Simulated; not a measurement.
# Layer-resolved density of states of B/Pt(100)

The density of states of B/Pt(100), projected onto the atoms of each layer (PBE, 6 × 6 k-points in the plane). Symbols along the top name the layers, the dashed line is the Fermi level. The brightest or darkest 1 % of values share one colour.

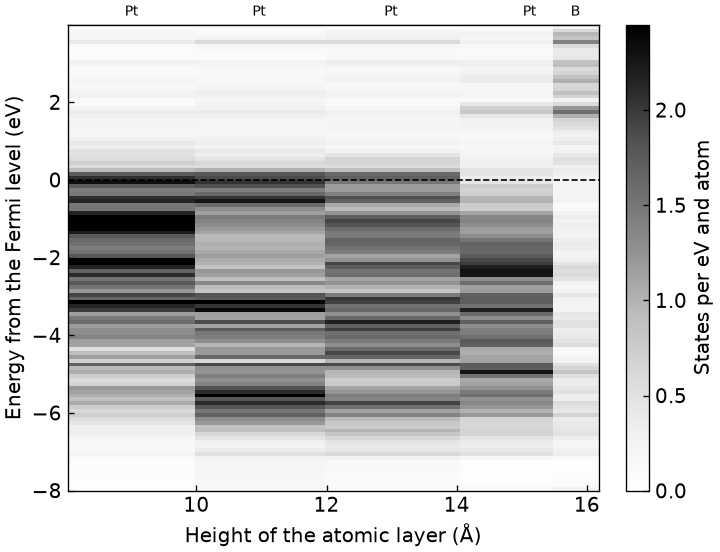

Within 1 eV of the Fermi level the Pt layer at 9.0 Å has the most states, 1.39 per eV and atom, and the B layer at 15.8 Å the fewest, 0.29. There is one B atom to 15.4 Å² of surface. B sits on the upper face alone, in hollows; whether it would rather sit elsewhere isn't told here. The lower face is bare. Spin–orbit coupling is left out.

Unless a measurement is named, the values are calculated.

The run (relaxation of atoms and DOS, PBE, BPt8, 18 atoms, k-mesh 6×6×1, cutoff 420 eV) took 3.5 min on 4 threads of Arm Neoverse V2, shared host.
